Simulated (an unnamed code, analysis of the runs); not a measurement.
# Scatterers in a linear Co chain, part 3 of 7

Wanted: T(E), conductance and thermopower of the chain with each of a few defects.

unnamed code; DFT RPBE, plane waves, PAW; relaxation of a chain's period (the session's first sound run).

So far, conductance of the lead as this run defines it (G₀): step 3 (the perfect wire) 2.50.

## Step 4: Transmission between the leads, 14 atoms

This step: DFT RPBE, plane waves, PAW; transmission of a junction in a chain (unnamed code).

System of this step: linear Co chain, one atom moved sideways, not relaxed. The cell holds 14 atoms: 14 Co. Cell: a = 7.500 Å, b = 7.500 Å, c = 31.665 Å, α = 90.0°, β = 90.0°, γ = 90.0°. Regions: held atoms, 8 atoms (8 Co); free atoms, 6 atoms (6 Co). Vacuum lies along a and b. The structure's axis is c.

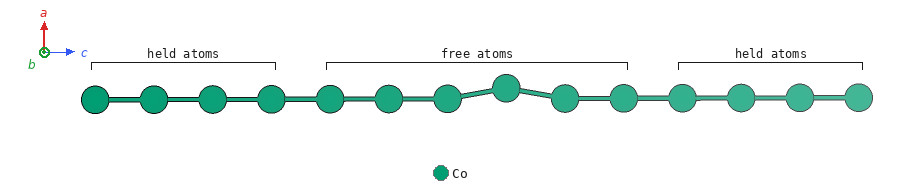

The cell of this step (cobalt teal).

The cell is now read as a scatterer between two semi-infinite leads, named by two sites one period apart. The scattering states in its self-consistent potential are matched to the leads' states at each energy. One point across is taken, as for a wire in vacuum.

Contents of input.yaml:

```yaml
crystal:
  lattice:
    - [7.5, 0.0, 0.0]
    - [0.0, 7.5, 0.0]
    - [0.0, 0.0, 31.6649639821]
  atoms:
    - { symbol: Co, position: [0.5, 0.5, 0.0], spin: 2.1 }
    - { symbol: Co, position: [0.5, 0.5, 0.071428571], spin: 2.1 }
    - { symbol: Co, position: [0.5, 0.5, 0.142857143], spin: 2.1 }
    - { symbol: Co, position: [0.5, 0.5, 0.214285714], spin: 2.1 }
    - { symbol: Co, position: [0.5, 0.5, 0.285714286], spin: 2.1 }
    - { symbol: Co, position: [0.5, 0.5, 0.357142857], spin: 2.1 }
    - { symbol: Co, position: [0.5, 0.5, 0.428571429], spin: 2.1 }
    - { symbol: Co, position: [0.553333333, 0.5, 0.5], spin: 2.1 }
    - { symbol: Co, position: [0.5, 0.5, 0.571428571], spin: 2.1 }
    - { symbol: Co, position: [0.5, 0.5, 0.642857143], spin: 2.1 }
    - { symbol: Co, position: [0.5, 0.5, 0.714285714], spin: 2.1 }
    - { symbol: Co, position: [0.5, 0.5, 0.785714286], spin: 2.1 }
    - { symbol: Co, position: [0.5, 0.5, 0.857142857], spin: 2.1 }
    - { symbol: Co, position: [0.5, 0.5, 0.928571429], spin: 2.1 }
magnetization:
  spin_polarized: true
kpoints:
  mp_grid: { grid: [1, 1, 4] }
scf:
  occupations: { method: fermi_dirac, width: 0.05 }
hamiltonian:
  xc: rpbe
output:
  transmission:
    e_range: [-2, 2]
    de: 0.035
    kmesh: [1, 1]
    reduced_basis: true
    leads: [[13, 0]]
  dos: { projected: true, e_range: [-4, 3] }
  write_potential: true
  write_density: true
  volumetric_format: npy
  elf: true
```

Command:

```
$ dft run input.yaml --threads 4 --pin off --max-ram 8192MiB --backend cpu --events-out ev --progress --plain --runs-dir out
```

Numbers of over 12 decimals in the logs are rounded to 6 here.

Output:

```text
[...]
Crystal: 14 atoms, lattice volume = 1781.154 Å³
Basis set: ecut = 420 eV, 34801 PW (Γ)
Bands: 161, of which v1, the nominal top of the filled ones, is band 119 counted from 1 (118 counted from 0)
Symmetry: 4 space group operations
[...]
k-points: 3 of 4
[...]
Starting moments: Σ|m| = 29.4 μB on 14 of 14 sites
[...]
SCF iter   1: F=—  HF=-71781.269575 eV  |F-HF|=—  |Δ(HF+E_count)|=         —  Δρ=3.23e-2 (↑3.23e-2 ↓9.05e-3)  dr2=2.00e1  dr2_m=4.75e0  M=33.168 μB ∫|m|=33.305 μB  β_m=0.30  ethr=3.10e-3  ⟨swp⟩=7.5  Hψ=3951  notcnv=0  defer=33
[...]
SCF iter  18: F=-71796.490916 eV  HF=-71796.490916 eV  |F-HF|=1.82e-9  |Δ(HF+E_count)|=   1.02e-8  Δρ=5.67e-7 (↑8.30e-8 ↓5.67e-7)  dr2=3.82e-9  dr2_m=1.33e-9  M=31.544 μB ∫|m|=32.038 μB  ethr=1.71e-11  ⟨swp⟩=13.8  Hψ=4241  notcnv=0
SCF 1 converged in 18 iterations: F = -71796.490916 eV  dr2 = 3.82e-9
[...]
transmission: 80 of 480 steps passed
transmission: 120 of 480 steps passed
[...]
transmission: 480 of 480 steps passed
Symmetry: 2 space group operations
[...]
Starting moments: Σ|m| = 29.4 μB on 14 of 14 sites; this step starts from the density that it was given
[...]
SCF iter   4: F=—  HF=-71796.490918 eV  |F-HF|=—  |Δ(HF+E_count)|=   6.44e-4  Δρ=8.92e-5 (↑2.76e-5 ↓8.92e-5)  dr2=3.32e-4  dr2_m=2.51e-5  M=31.542 μB ∫|m|=32.040 μB  ethr=4.20e-7  ⟨swp⟩=1.0  Hψ=2640  notcnv=0
[...]
WARN: The output density's exchange-correlation potential varies sharply where the density is thin. Do not read a vacuum level from v_tot or v_xc, or from such a field of the output density. On a cell that repeats whose density bears no net charge and no dipole along the vacuum's axis use v_es (v_loc + v_h of the components); under efield.dipole_correction with no amplitude use v_es + v_field, which holds any externa [...]
SCF converged after 18 iterations
Magnetization: 31.5442 μB (134.7721 up, 103.2279 down)
Absolute magnetization: 32.0382 μB (∫|ρ↑−ρ↓|, with the PAW one-centre terms)
[...]
Per-site moments (μB) at R_I (Å): [(2.097318, 0.932986), (2.097524, 0.932986), (2.098222, 0.932986), (2.096996, 0.932986), (2.097653, 0.932986), (2.098760, 0.932986), (2.098120, 0.932986), (2.098653, 0.947463), (2.098120, 0.932986), (2.098760, 0.932986), (2.097653, 0.932986), (2.096996, 0.932986), (2.098222, 0.932986), (2.097524, 0.932986)]
Free energy (F): -71796.490916 eV
[...]
Internal energy: -71796.371487 eV  (E = F + TS)
E sigma→0 (E₀):  -71796.431202 eV
Entropy (-TS):   -0.119429 eV (-8.531 meV/atom)
Fermi energy:    -2.267236 eV
[...]
--- Band table (eV; the first three rows and the last of 6) ---
  k-point 0 ↑: bands = [... 115 lower, -3.9393, -3.9342, -3.9307, -3.9066, -3.8996, -3.8292, -3.8241, -3.6577, ... 38 higher]
  k-point 1 ↑: bands = [... 115 lower, -3.9407, -3.9379, -3.9323, -3.9309, -3.8778, -3.8109, -3.8032, -3.7361, ... 38 higher]
  k-point 2 ↑: bands = [... 115 lower, -3.9394, -3.9379, -3.9352, -3.9332, -3.9326, -3.7936, -3.7834, -3.7209, ... 38 higher]
  k-point 2 ↓: bands = [... 115 lower, -1.5247, -1.5150, -1.5125, -1.5072, -1.5067, -1.4852, -1.4829, -1.4779, ... 38 higher]
--- Transmission ---
  basis      : 497 plane waves across, 40 finite elements along
  points     : 1, standing for a mesh of 1 x 1
[...]
crystal 0  : Co1, at the sites [13, 0], period 2.2618 Å, over 29.40 Å; its Hamiltonian steps by up to 4.6 meV
[...]
filled         : 1.3 meV over the level at which it is neutral
    channels       : 1.000000e0 up, 4.000000e0 down
[...]
junction   : crystal 0 to crystal 0, 0.44 to 29.84 Å
    transmission   : 9.974802e-1 up, 3.888848e0 down
    error estimate : 4.921952e-5 up, 6.020411e-4 down from the reduction of the transverse basis, at the most 4.662297e-3 at 0.800000 eV
    conductance    : 3.3665e14 S/m² at 300 K (3.3666e14 on every other energy)
    error estimate : 0.0 % from the energy spacing and 0.0 % from band edges of the leads and from resonances (wavevectors taken as independent; lower de), 0.0 % from the reduction of the transverse basis, 0.0 % from the steps of its leads' Hamiltonians or their offsets (lay more layers), 0.0 % from the distance to neutral
    resistance     : 2.7035e-5 Ω µm² beyond half of each lead's own
```

Wall time 4 min (4 threads of INTEL XEON PLATINUM 8581C at 2.30GHz (Emerald Rapids), shared host); peak memory 5.5 GiB; 15 min of CPU time.

Numbers from this step:

```
energy at zero smearing                                       : -71796.4312 eV
total moment                                                  : 31.54 μB
absolute moment                                               : 32.04 μB
transmission at the energy nearest the Fermi level, spin up   : 0.9975
transmission at the energy nearest the Fermi level, spin down : 3.889
step of the lead's Hamiltonian                                : 4.6 meV
conductance of the junction                                   : 2.444 G₀
```

Table of transmission by energy, zero at the Fermi level:

```
energy (eV)  spin up  spin down
     -2.000     3.93      0.997
     -1.790     3.82      0.997
     -1.615     3.81      0.997
     -1.545     3.88      0.997
     -1.405     3.83       1.73
     -1.195     2.23       2.50
     -0.985    1.000       2.82
     -0.810    1.000       3.60
     -0.705    0.999       3.80
     -0.600    0.999       3.01
     -0.390    0.998       3.77
     -0.215    0.998       3.89
     -0.005    0.997       3.89
      0.205    0.997       3.92
      0.345    0.997       3.93
      0.415    0.997       3.93
      0.590    0.997       3.89
      0.800    0.997       3.02
      1.010    0.997       3.28
      1.185    0.996      0.971
      1.395    0.995      0.986
      1.605    0.993      0.990
      1.815    0.986      0.991
```

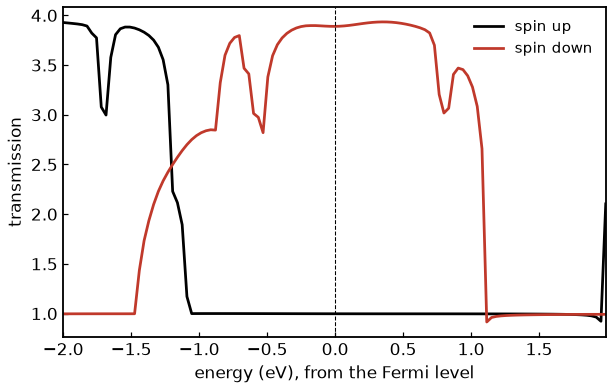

Transmission, plotted against energy.

Table of open channels of the lead by energy, zero at the Fermi level:

| energy (eV) | spin up | spin down |
| --- | --- | --- |
| -2.000 | 4 | 1 |
| -1.790 | 5 | 1 |
| -1.615 | 5 | 1 |
| -1.405 | 4 | 3 |
| -1.195 | 3 | 3 |
| -0.985 | 1 | 3 |
| -0.810 | 1 | 5 |
| -0.600 | 1 | 5 |
| -0.390 | 1 | 5 |
| -0.215 | 1 | 4 |
| -0.005 | 1 | 4 |
| 0.205 | 1 | 4 |
| 0.415 | 1 | 5 |
| 0.590 | 1 | 5 |
| 0.800 | 1 | 5 |
| 1.010 | 1 | 5 |
| 1.185 | 1 | 1 |
| 1.395 | 1 | 1 |
| 1.605 | 1 | 1 |
| 1.815 | 1 | 1 |

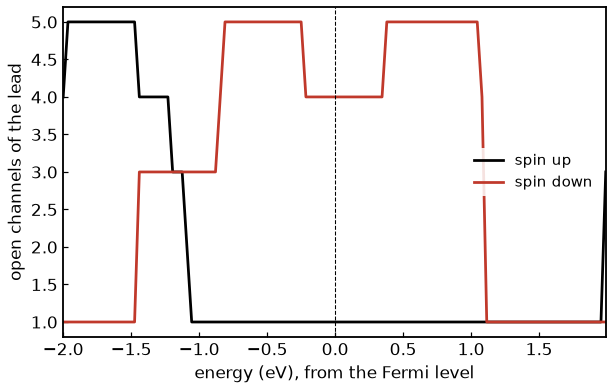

Open channels of the lead, plotted against energy.

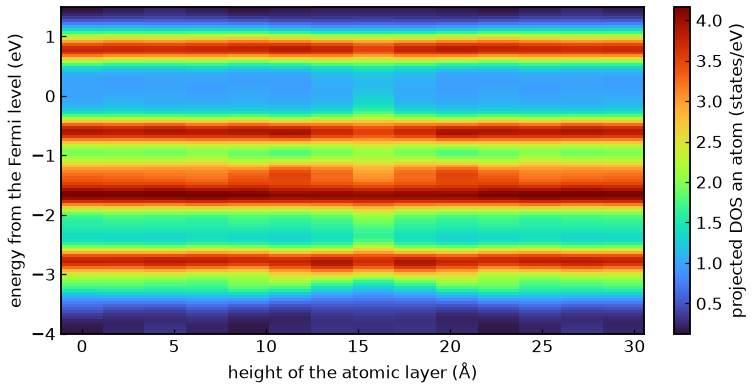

Projected DOS an atom over height of the atomic layer and energy from the Fermi level. Layers: Co Co Co Co Co Co Co Co Co Co Co Co Co Co (hydrogen named only where alone); broadened by a Gaussian of 0.15 eV, since few k-points sample the long cell.

Site moment by atom:

```csv
atom,site moment (μB)
Co1,2.10
Co2,2.10
Co3,2.10
Co4,2.10
Co5,2.10
Co6,2.10
Co7,2.10
Co8,2.10
Co9,2.10
Co10,2.10
Co11,2.10
Co12,2.10
Co13,2.10
Co14,2.10
```

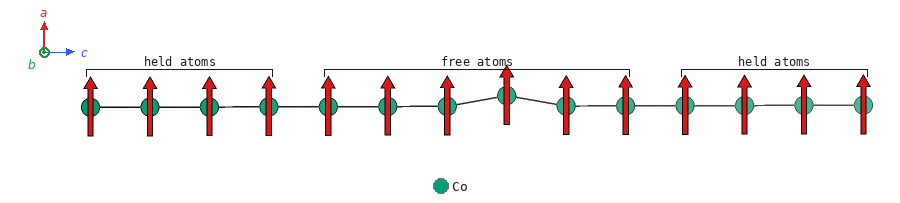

Site moment as arrows, the longest 2.10 μB. Up and down stand for the sign. Arrows give size and sign along the axis of quantisation, drawn up and down the page.

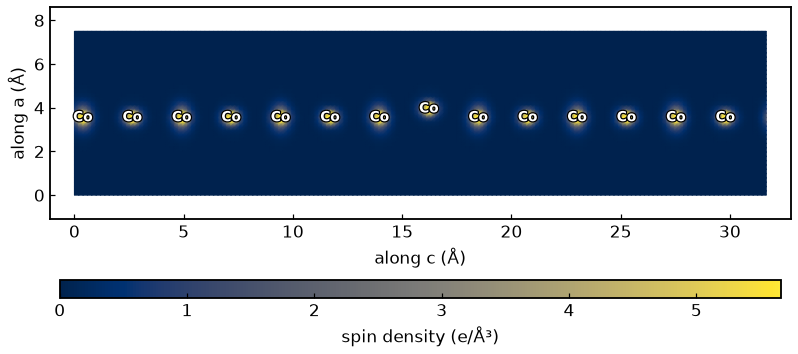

Spin density in the ca plane at fractional y = 0.500, with atoms of Co within 0.2 Å of it.

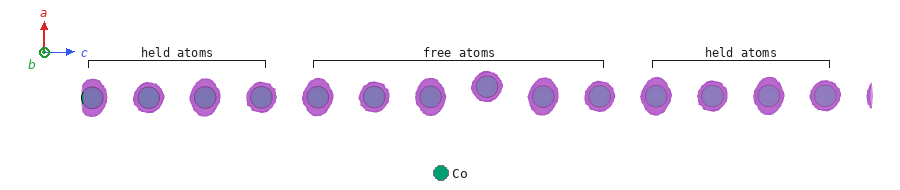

Surface of spin density = 0.46 e/Å³, which holds about 70 % of the integral of its size.

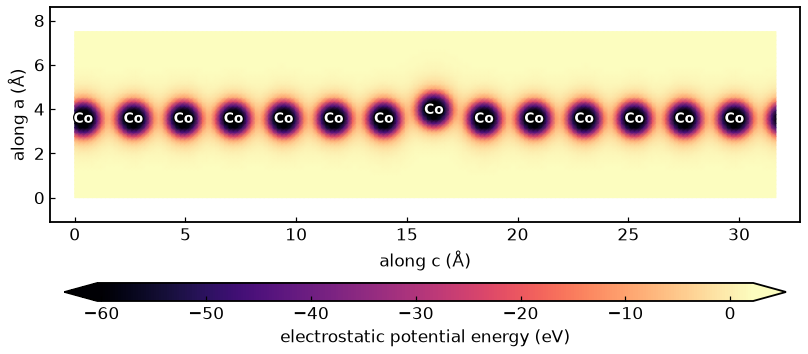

Electrostatic potential energy in the ca plane at fractional y = 0.500, with atoms of Co within 0.2 Å of it. With pseudopotentials it is smooth inside the atoms' cores, unlike the true potential.

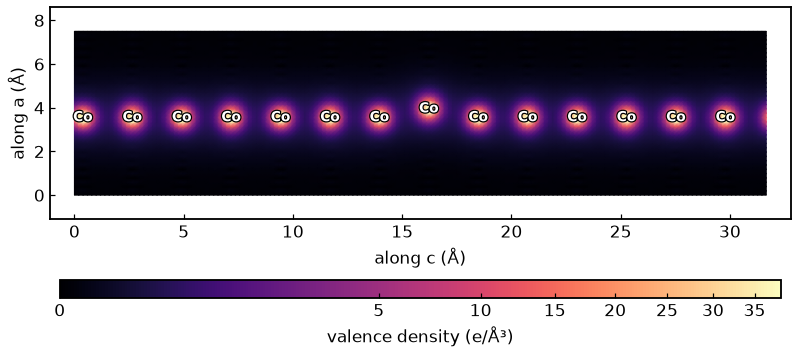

Valence density in the ca plane at fractional y = 0.500, with atoms of Co within 0.2 Å of it. It is the smooth field of the valence electrons, not physical close to the nuclei. The colour scale is stretched toward low values.

By hand: the program gives 3.3665 × 10^14 S/m² over the cell's cross-section of 56.25 Å² = 5.625 × 10^-19 m², so one cell conducts 1.894 × 10^-4 S. Divided by G0 = 2e²/h = 7.748 × 10^-5 S this is 2.44 G0, a resistance of 5.28 kΩ.

The conductance is 2.44 G₀, with 1 spin-up and 4 spin-down channels open in the lead. The lead's Hamiltonian steps by 4.6 meV, which the program lets pass, though it counts in the error estimate.

## Step 5: Conductance and thermopower from T(E), 14 atoms

This step: Landauer integrals over the computed T(E), interpolated linearly between its energies (analysis of the runs above).

Conductance and thermopower are moments of T(E) over the thermal window; sliding the window along E stands for a gate that leaves T(E) rigid.

Numbers from this step:

```
conductance at 300 K, interpolated from T(E) : 2.444 G₀
thermopower at 300 K                         : -0.03148 μV/K
Lorenz number over L0                        : 1.000
spin polarisation of the transmission        : -59.17 %
```

T(E) held rigid; rough near sharp steps of T(E). Conductance at 300 K against shift of the leads' level:

```csv
shift of the leads' level (eV),conductance at 300 K (G₀)
-1.50,2.48
-1.25,2.80
-1.00,1.91
-0.75,2.34
-0.50,2.13
-0.25,2.44
0.00,2.44
0.25,2.46
0.50,2.46
0.75,2.22
1.00,2.10
1.25,0.989
1.50,0.991
```

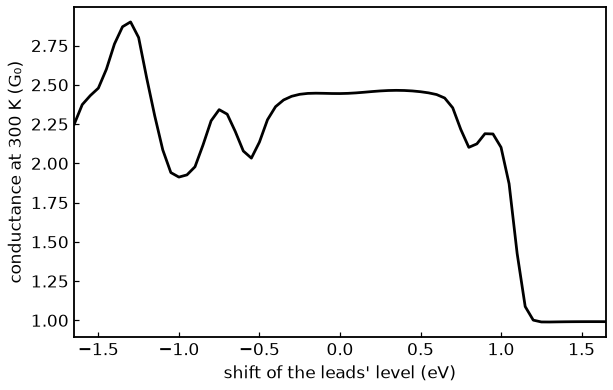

Conductance at 300 K, plotted against shift of the leads' level.

T(E) held rigid; rough near sharp steps of T(E). Table of thermopower at 300 K by shift of the leads' level:

| shift of the leads' level (eV) | thermopower at 300 K (μV/K) |
| --- | --- |
| -1.6 | -5.43 |
| -1.4 | -7.11 |
| -1.2 | 14.8 |
| -1.0 | 0.424 |
| -0.8 | -7.12 |
| -0.6 | 6.20 |
| -0.4 | -3.83 |
| -0.2 | -0.212 |
| 0.0 | -0.0315 |
| 0.2 | -0.248 |
| 0.4 | 0.113 |
| 0.6 | 1.01 |
| 0.8 | 3.22 |
| 1.0 | 10.7 |
| 1.2 | 6.95 |
| 1.4 | -0.0820 |
| 1.6 | 0.0139 |

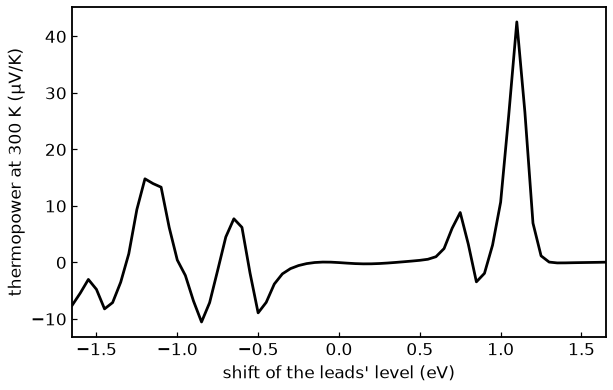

Thermopower at 300 K against shift of the leads' level.

The two levels move by half the bias each and T(E) is held rigid. Current from the zero-bias T(E) against bias:

| bias (V) | current from the zero-bias T(E) (μA) |
| --- | --- |
| 0.000 | 0 |
| 0.100 | 18.9 |
| 0.200 | 37.9 |
| 0.300 | 56.9 |
| 0.400 | 75.8 |
| 0.500 | 94.8 |
| 0.600 | 114 |
| 0.700 | 133 |
| 0.800 | 151 |
| 0.900 | 170 |
| 1.000 | 188 |
| 1.100 | 206 |
| 1.200 | 223 |
| 1.300 | 241 |
| 1.400 | 259 |
| 1.500 | 277 |
| 1.600 | 294 |
| 1.700 | 311 |
| 1.800 | 327 |
| 1.900 | 343 |
| 2.000 | 359 |

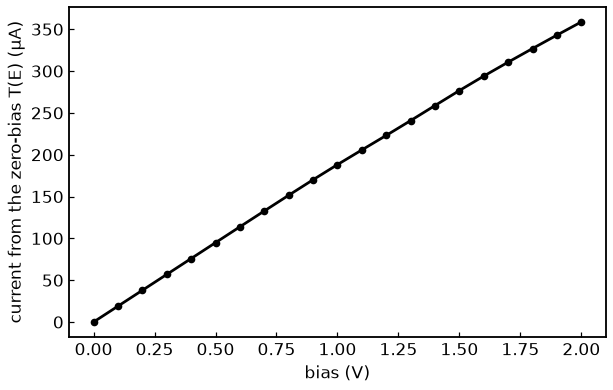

Current from the zero-bias T(E) against bias.

By hand, Mott's formula: S = −(π²k²T/3e) d ln T/dE, and π²k²T/3e = 7.33 μV/K × eV at 300 K. The computed T is 4.89 at -0.075 eV and 4.89 at +0.065 eV (both spins added), so d ln T/dE ≈ 0.00192 per eV and S ≈ -0.0141 μV/K, against -0.0315 from the integrals.

The thermopower is -0.0315 μV/K. The Lorenz ratio is 1.00, where the Wiedemann-Franz law gives 1. Moving the level by up to 0.1 eV either way gives -0.21 to 0.060 μV/K.

(Part 3 of 7 ends here.)

[Logs are printed without paths, hosts, clocks, repeated set-up lines and the standing remarks that a program may print on its own settings, such as how far it seeks lower states.]

[Hosts, paths, dates, database ids (printed as entryN), source tags and the programs' standing remarks are cut or masked in the printed files.]
